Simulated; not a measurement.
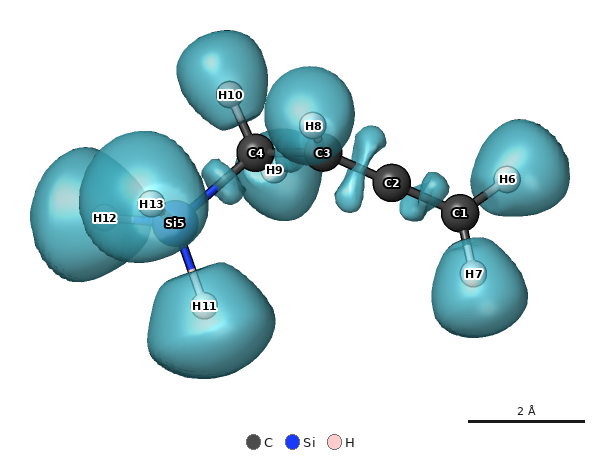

C$_{4}$H$_{8}$Si. Isosurface of the ELF at 0.85 (cyan), seen across its widest extent. Core shells and regions of very low density are left out.

These are results of RKS PBE/6-31G, not measurements.

Input file:

```
crystal:
  periodic: [false, false, false]
  atoms:
    - { symbol: C, position_ang: [0.1986, 2.7153, -0.4057] }
    - { symbol: C, position_ang: [0.47, 1.5609, -0.0357] }
    - { symbol: C, position_ang: [0.764, 0.364, 0.3333] }
    - { symbol: C, position_ang: [-0.1079, -0.6747, 0.7971] }
    - { symbol: Si, position_ang: [-0.4999, -2.0599, -0.4493] }
    - { symbol: H, position_ang: [0.1269, 3.5958, 0.2898] }
    - { symbol: H, position_ang: [-0.0766, 2.9624, -1.4483] }
    - { symbol: H, position_ang: [1.8908, 0.1165, 0.3608] }
    - { symbol: H, position_ang: [-1.1342, -0.1979, 1.1028] }
    - { symbol: H, position_ang: [0.204, -1.1283, 1.7502] }
    - { symbol: H, position_ang: [-1.1091, -1.5202, -1.6633] }
    - { symbol: H, position_ang: [-1.4226, -3.04, 0.1638] }
    - { symbol: H, position_ang: [0.7165, -2.7287, -0.7808] }
basis:
  gaussian: { orbitals: "6-31G" }
hamiltonian:
  xc: pbe
relax:
  f_tol: 0.02
  max_steps: 40
scf:
  lower_state_search: "off"
output:
  orbitals: {}
```

Launched as:

```sh
dft run input.yaml --threads 1 --pin off --max-ram 2048MiB --backend cpu --events-out ev --progress --plain --runs-dir out
```

The fields are those of the run's last geometry, not of the input's.

> What do the ELF domains correspond to?

The surface consists of three regions between bonded C–C atoms (shared pairs), one region between bonded C–Si atoms (shared pairs) and eight regions around hydrogen nuclei.

Values along some short contacts:
C–C (1.32 Å): the ELF peaks at about 0.90 between the atoms: a short, multiple covalent bond. C–Si (1.94 Å): the ELF peaks at about 0.95 between the atoms (a covalent bond).

Run time: the PBE/6-31G relaxation behind this (13 atoms in its input) took 21 s of wall time on one thread of Arm Neoverse V2, with a peak memory of 0.12 GiB. The host was shared, and the program was a development build.
